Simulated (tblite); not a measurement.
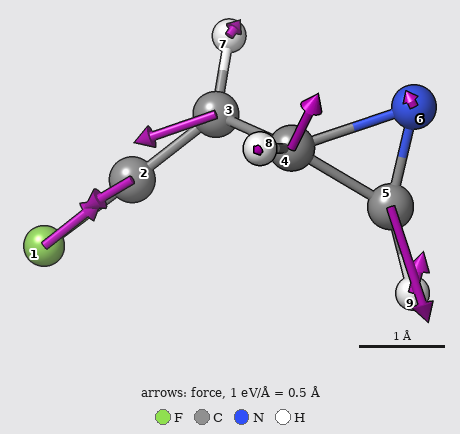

Starting geometry of C$_{4}$H$_{3}$FN (multiplicity 2) with the computed forces as purple arrows. The picture is a ball-and-stick view, seen at a tilt.

The calculation used GFN2-xTB geometry optimisation, gas phase in tblite 0.8.0. 

Question: Is this structure relaxed? If not, where do the atoms go?

Answer: It isn't relaxed: the largest force vector, on C5, is 2.96 eV/Å. The final displacements have little in common with the starting forces (cosine between the two patterns 0.12). Over 77 geometry steps the energy falls by 17.8 kcal/mol. The atom that moves furthest after the best rigid fit is F1 (1.06 Å). Largest moves by element: F 1.06 Å, H 0.89 Å, N 0.58 Å, C 0.51 Å. Among the contacts that change: C4–C5 1.413 → 1.454 Å, C4–N6 1.542 → 1.503 Å, C5–H9 1.095 → 1.063 Å, C3–C4 1.464 → 1.493 Å. Bond angles that change, for instance: F1–C2–C3 178.7° → 131.3°, C4–C5–H9 136.4° → 148.1°, N6–C5–H9 152.8° → 144.9°. Among other motions, torsion angles change about C3–C4 by about 60°. The run took 0.48 s on 1 thread of Intel(R) Xeon(R) Platinum 8259CL CPU @ 2.50GHz, on a shared host.
